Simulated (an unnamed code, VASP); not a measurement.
# Cross-check of Pd (Pd(100)) between VASP and the unnamed code, part 2 of 2

Aim: how closely do two programs agree when they are given the same cell, functional and k mesh?

VASP 6.6.1 and the unnamed code.

So far: The structure; the unnamed code: single point, PBE.

### Step 3. VASP: single point, PBE

Level of this step: PBE; plane waves and PAW (Pd) (VASP).

The same cell, functional, mesh and smearing now go to VASP, with its own data sets and cutoff.

Lines of VASP's logs that name or quote its potential files are left out.

File INCAR:

```
SYSTEM = Pd
PREC = Normal
ENCUT = 440
EDIFF = 1E-06
NELM = 120
ISMEAR = 1
SIGMA = 0.15
LREAL = Auto
ALGO = Fast
GGA = PE
NBANDS = 99
LASPH = .TRUE.
LORBIT = 11
LWAVE = .FALSE.
LCHARG = .FALSE.
KPAR = 2
NCORE = 2
IDIPOL = 3
LDIPOL = .TRUE.
DIPOL = 0.5 0.5 0.499
LVHAR = .TRUE.
LVACPOTAV = .TRUE.
NEDOS = 1500
```

File POSCAR:

```
Pd
1.0
    5.5718708911      0.0000000000      0.0000000000
    0.0000000000      5.5718708911      0.0000000000
    0.0000000000      0.0000000000     20.9098615365
Pd
16
Selective dynamics
Direct
    0.2500000000      0.2500000000      0.3586824300  F F F
    0.7500000000      0.2500000000      0.3586824300  F F F
    0.2500000000      0.7500000000      0.3586824300  F F F
    0.7500000000      0.7500000000      0.3586824300  F F F
    0.0000000000      0.0000000000      0.4528941400  F F F
    0.5000000000      0.0000000000      0.4528941400  F F F
    0.0000000000      0.5000000000      0.4528941400  F F F
    0.5000000000      0.5000000000      0.4528941400  F F F
    0.2500000000      0.2500000000      0.5460390419  T T T
    0.7500000000      0.2500000000      0.5460390419  T T T
    0.2500000000      0.7500000000      0.5460390419  T T T
    0.7500000000      0.7500000000      0.5460390419  T T T
    0.0000000000      0.0000000000      0.6384658599  T T T
    0.5000000000      0.0000000000      0.6384658599  T T T
    0.0000000000      0.5000000000      0.6384658599  T T T
    0.5000000000      0.5000000000      0.6384658599  T T T
```

File KPOINTS:

```
Automatic mesh
0
Gamma
4 4 1
0 0 0
```

PAW data sets: Pd (PBE family, release 64).

Launch:

```sh
$ mpirun -np 4 vasp_std
```

Numbers of over 12 decimals in the logs are rounded to 6 here.

Output:

```text
[banner, memory and clock lines left out]
running    4 mpi-ranks, on    1 nodes
 distrk:  each k-point on    2 cores,    2 groups
 distr:  one band on    2 cores,    1 groups

 POSCAR found type information on POSCAR Pd
 POSCAR found :  1 types and      16 ions
 LDA part: xc-table for (Slater+PW92), standard interpolation
 POSCAR, INCAR and KPOINTS ok, starting setup
 FFT: planning ... GRIDC
 FFT: planning ... GRID_SOFT
 FFT: planning ... GRID
 WAVECAR not read
 entering main loop
       N       E                     dE             d eps       ncg     rms          rms(c)
DAV:   1     0.954646294902E+03    0.95465E+03   -0.66581E+04  1196   0.122E+03
DAV:   2    -0.284413321217E+02   -0.98309E+03   -0.91156E+03  1341   0.282E+02
DAV:   3    -0.797201032123E+02   -0.51279E+02   -0.45795E+02  1357   0.586E+01
DAV:   4    -0.813297180290E+02   -0.16096E+01   -0.15660E+01  1376   0.104E+01
DAV:   5    -0.813760012997E+02   -0.46283E-01   -0.46212E-01  1407   0.185E+00    0.245E+01
RMM:   6    -0.778281519297E+02    0.35478E+01   -0.10470E+01  1206   0.114E+01    0.125E+01
RMM:   7    -0.996871854829E+02   -0.21859E+02   -0.85507E+00  1321   0.720E+00    0.333E+01
RMM:   8    -0.792202400758E+02    0.20467E+02   -0.50435E+00  1302   0.634E+00    0.118E+01
RMM:   9    -0.781058355721E+02    0.11144E+01   -0.26649E+00  1289   0.484E+00    0.906E+00
RMM:  10    -0.778848396581E+02    0.22100E+00   -0.52298E-01  1238   0.240E+00    0.588E+00
RMM:  11    -0.775371125851E+02    0.34773E+00   -0.17626E-01  1265   0.137E+00    0.253E+00
RMM:  12    -0.775185954791E+02    0.18517E-01   -0.54898E-02  1282   0.630E-01    0.234E+00
RMM:  13    -0.774748715559E+02    0.43724E-01   -0.48382E-02  1275   0.693E-01    0.595E-01
RMM:  14    -0.774809276159E+02   -0.60561E-02   -0.10375E-02  1281   0.255E-01    0.115E+00
[...]
RMM:  20    -0.774702391279E+02   -0.15798E-03   -0.53137E-05  1309   0.127E-02    0.780E-03
RMM:  21    -0.774703953302E+02   -0.15620E-03   -0.27156E-05  1166   0.874E-03    0.708E-03
RMM:  22    -0.774704709944E+02   -0.75664E-04   -0.10102E-05  1006   0.539E-03    0.477E-03
RMM:  23    -0.774705745752E+02   -0.10358E-03   -0.43154E-06   899   0.398E-03    0.306E-03
RMM:  24    -0.774706359800E+02   -0.61405E-04   -0.36092E-06   878   0.315E-03    0.464E-03
RMM:  25    -0.774706633303E+02   -0.27350E-04   -0.22711E-06   821   0.207E-03    0.204E-03
RMM:  26    -0.774706700891E+02   -0.67588E-05   -0.58444E-07   501   0.106E-03    0.638E-04
RMM:  27    -0.774706710070E+02   -0.91793E-06   -0.12613E-07   358   0.795E-04
|                                                                             |
|           W    W    AA    RRRRR   N    N  II  N    N   GGGG   !!!           |
|           W    W   A  A   R    R  NN   N  II  NN   N  G    G  !!!           |
|           W    W  A    A  R    R  N N  N  II  N N  N  G       !!!           |
|           W WW W  AAAAAA  RRRRR   N  N N  II  N  N N  G  GGG   !            |
|           WW  WW  A    A  R   R   N   NN  II  N   NN  G    G                |
|           W    W  A    A  R    R  N    N  II  N    N   GGGG   !!!           |
|                                                                             |
|     Did not find any points to average over, which means that no vacuum     |
|     field-free region was found. Please increase the size of  your cell     |
|     in the dimension of the dipole correction to obtain accurate            |
|     workfunction values.                                                    |
|                                                                             |

   1 F= -.77470671E+02 E0= -.77445064E+02  d E =-.768201E-01
```

Hardware: 4 MPI ranks of Intel Xeon 6975P-C (Granite Rapids), shared host.

OUTCAR, selected parts (step 3):

```text
ion  position               nearest neighbor table
   1  0.250  0.250  0.359-   5 2.79   6 2.79   7 2.79   8 2.79   2 2.79   3 2.79   3 2.79   2 2.79

  LATTYP: Found a simple tetragonal cell.
 ALAT       =     5.5718708911
 C/A-ratio  =     3.7527541368

 Subroutine GETGRP returns: Found  8 space group operations
 (whereof  8 operations were pure point group operations)

The static configuration has the point symmetry C_4v.

 Found      6 irreducible k-points:

   k-points           NKPTS =      6   k-points in BZ     NKDIM =      6   number of bands    NBANDS=     99

   dimension x,y,z NGX =    30 NGY =   30 NGZ =  108
   dimension x,y,z NGXF=    60 NGYF=   60 NGZF=  216

   ENCUT  =  440.0 eV  32.34 Ry    5.69 a.u.   9.53  9.53 35.76*2*pi/ulx,y,z

   NELECT =     160.0000    total number of electrons

 k-points in reciprocal lattice and weights: Automatic mesh
   0.00000000  0.00000000  0.00000000       0.062
   0.25000000  0.00000000  0.00000000       0.250
   0.50000000  0.00000000  0.00000000       0.125
   0.25000000  0.25000000  0.00000000       0.250
   0.50000000  0.25000000  0.00000000       0.250
   0.50000000  0.50000000  0.00000000       0.062

 dipolmoment           0.000000      0.000000     -0.000630 electrons x Angstroem

 average (electrostatic) potential at core
       1 -79.4393       2 -79.4393       3 -79.4393       4 -79.4393       5 -79.9564
       6 -79.9564       7 -79.9564       8 -79.9564       9 -79.9825      10 -79.9825
      11 -79.9825      12 -79.9825      13 -79.4800      14 -79.4800      15 -79.4800
      16 -79.4800

 E-fermi :   0.2709

 k-point     1 :       0.0000    0.0000    0.0000
  band No.  band energies     occupation
    ...
     73       0.1724      1.88767
     74       0.1724      1.88767
     75       0.1772      1.86169
     76       0.1772      1.86169
     77       0.2704      1.00616
     78       0.3801      0.06172
     79       0.3801      0.06172
     80       0.5107     -0.04629
     81       0.5329     -0.03313
     82       0.8383     -0.00000
    ...

 k-point     2 :       0.2500    0.0000    0.0000
  band No.  band energies     occupation
    ...
     77       0.1780      1.85742
     78       0.1964      1.73695
     79       0.2061      1.66100
     80       0.2528      1.20269
     81       0.2663      1.05177
     82       0.4240     -0.05423
     83       0.4455     -0.06967
     84       0.4930     -0.05701
     85       0.5087     -0.04753
     86       2.1771     -0.00000
    ...

 k-point     3 :       0.5000    0.0000    0.0000
  band No.  band energies     occupation
    ...
     78       0.2552      1.17605
     79       0.3039      0.63791
     80       0.3039      0.63791
     81       0.3043      0.63313
     82       0.3043      0.63313
     83       0.3246      0.43555
     84       0.3246      0.43555
     85       1.1072     -0.00000
     86       1.1072     -0.00000
     87       3.4790      0.00000
    ...

  Total       -7.8178562     -7.8178562     -0.9663359      0.0000000      0.0000000      0.0000000
  in kB      -19.2950103    -19.2950103     -2.3849839      0.0000000      0.0000000      0.0000000
  external PRESSURE =     -13.6583348 kB  Pullay stress =       0.0000000 kB

  energy-cutoff  :      440.00
  volume of cell :      649.16
      direct lattice vectors                 reciprocal lattice vectors
     5.571870891  0.000000000  0.000000000     0.179472931  0.000000000  0.000000000
     0.000000000  5.571870891  0.000000000     0.000000000  0.179472931  0.000000000
     0.000000000  0.000000000 20.909861536     0.000000000  0.000000000  0.047824324

 POSITION                                       TOTAL-FORCE (eV/Angst)
 -----------------------------------------------------------------------------------
      1.39297      1.39297      7.50000         0.000000     -0.000000      0.160374
      4.17890      1.39297      7.50000        -0.000000     -0.000000      0.160374
      1.39297      4.17890      7.50000         0.000000      0.000000      0.160374
      4.17890      4.17890      7.50000        -0.000000      0.000000      0.160374
      0.00000      0.00000      9.46995        -0.000000      0.000000     -0.173145
      2.78594      0.00000      9.46995        -0.000000      0.000000     -0.173145
      0.00000      2.78594      9.46995        -0.000000     -0.000000     -0.173145
      2.78594      2.78594      9.46995        -0.000000     -0.000000     -0.173145
      1.39297      1.39297     11.41760         0.000000     -0.000000      0.000955
      4.17890      1.39297     11.41760         0.000000      0.000000      0.000955
      1.39297      4.17890     11.41760         0.000000      0.000000      0.000955
      4.17890      4.17890     11.41760         0.000000     -0.000000      0.000955
      0.00000      0.00000     13.35023        -0.000000     -0.000000      0.011816
      2.78594      0.00000     13.35023        -0.000000      0.000000      0.011816
      0.00000      2.78594     13.35023        -0.000000     -0.000000      0.011816
      2.78594      2.78594     13.35023        -0.000000     -0.000000      0.011816
 -----------------------------------------------------------------------------------
    total drift:                                0.000000      0.000000     -0.030375

  FREE ENERGIE OF THE ION-ELECTRON SYSTEM (eV)
  ---------------------------------------------------
  free  energy   TOTEN  =       -77.4706710070 eV

  energy  without entropy=      -77.3938508829  energy(sigma->0) =      -77.44506430

 vacuum level on the upper side and lower side of the slab         5.408         5.412

 total charge
# of ion       s       p       d       tot
------------------------------------------
    1        0.429   0.284   8.508   9.220
    2        0.429   0.284   8.508   9.220
    3        0.429   0.284   8.508   9.220
    4        0.429   0.284   8.508   9.220
    5        0.466   0.446   8.446   9.359
    6        0.466   0.446   8.446   9.359
    7        0.466   0.446   8.446   9.359
    8        0.466   0.446   8.446   9.359
    9        0.471   0.456   8.449   9.375
   10        0.471   0.456   8.449   9.375
   11        0.471   0.456   8.449   9.375
   12        0.471   0.456   8.449   9.375
   13        0.435   0.293   8.509   9.238
   14        0.435   0.293   8.509   9.238
   15        0.435   0.293   8.509   9.238
   16        0.435   0.293   8.509   9.238
--------------------------------------------------
tot          7.206   5.916 135.646 148.768

[... 3 further parts left out ...]
```

### Step 4. Side by side

Known differences besides the PAW data sets themselves: the data sets hold 288 valence electrons in the unnamed code (default PAW (the set named soft_2) files) and 160 in VASP; the cutoff is 420 eV in the unnamed code and 440 eV in VASP (PREC = Normal, projectors in real space). Total energies have different zeros and are not compared.

The two programs side by side:

```csv
quantity,unnamed code,VASP,difference
"work function, lower of the two faces (eV)",5.14,5.14,0.00
"work function, higher of the two faces (eV)",5.14,5.14,0.00
```

Forces on 10 of the 16 atoms, picked by the larger force of the two programs (eV/Å; atoms numbered as in POSCAR):

```csv
atom,"unnamed code x, y, z","VASP x, y, z"
Pd1,"0.000, 0.000, 0.143","0.000, 0.000, 0.160"
Pd2,"0.000, 0.000, 0.143","0.000, 0.000, 0.160"
Pd3,"0.000, 0.000, 0.143","0.000, 0.000, 0.160"
Pd4,"0.000, 0.000, 0.143","0.000, 0.000, 0.160"
Pd5,"0.000, 0.000, -0.182","0.000, 0.000, -0.173"
Pd6,"0.000, 0.000, -0.182","0.000, 0.000, -0.173"
Pd7,"0.000, 0.000, -0.182","0.000, 0.000, -0.173"
Pd8,"0.000, 0.000, -0.182","0.000, 0.000, -0.173"
Pd15,"0.000, 0.000, 0.028","0.000, 0.000, 0.012"
Pd16,"0.000, 0.000, 0.028","0.000, 0.000, 0.012"
```

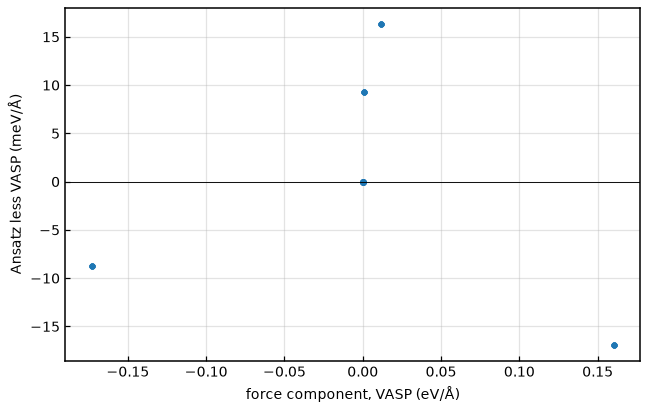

Difference of the force components against their size.

The forces differ by 7.7 meV/Å r.m.s., which is 11.3 % of the r.m.s. force of 0.07 eV/Å (both taken over all components, held atoms included).

### Step 5. What came out

* r.m.s. force difference (single point, PBE): 7.7 meV/Å

What this shows: The r.m.s. force difference is 7.7 meV/Å (single point, PBE), within the 12 meV/Å picked in this series as the mark of a large difference. How closely two codes agree says nothing of how well the functional describes the real material.

[Lines on the potential files, build, host, timing and source positions are cut from VASP's logs without a mark.]

[Logs are printed without paths, hosts, clocks, repeated set-up lines and the standing remarks that a program may print on its own settings, such as how far it seeks lower states.]

[Hosts, paths, dates, database ids (printed as entryN), source tags and the programs' standing remarks are cut or masked in the printed files.]
